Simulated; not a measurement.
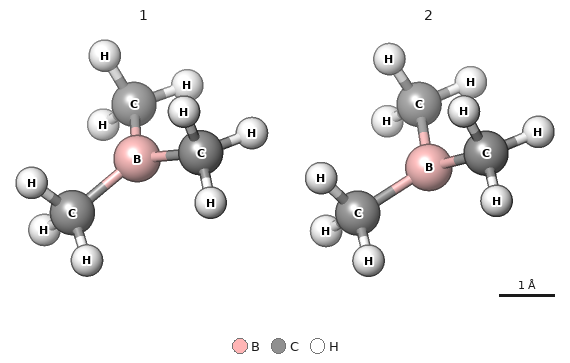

Two geometries of C$_{3}$H$_{9}$B, drawn at one scale. One is the start of a relaxation, the other its converged end. A ball-and-stick model, seen from a free direction.

All numbers below come from RKS PBE0-D4/def2-TZVP. Set-up: force threshold 0.005 eV/Å; at most 200 steps.

**Which one is relaxed?**

Structure 1 is the relaxed one. The energy falls by 0.312 eV in 5 accepted moves (6 points after the start). Largest force component: 3 eV/Å at the start, 0.00094 eV/Å at the end. The line search rejected the trial step at point 4 of the run, counted from 0. The largest move after the best rigid fit is that of the B atom, 0.25 Å. By element the largest moves are B 0.25 Å, H 0.12 Å, C 0.01 Å. Some distances before and after: B–C 1.599 → 1.570 Å. Among the angles between lasting bonds that change: C–B–C 116.5° → 120.0°, C–B–C 116.9° → 119.8°, B–C–H 108.7° → 106.7°. The run took 10 s on 8 threads of Arm Neoverse V1, on a shared host.
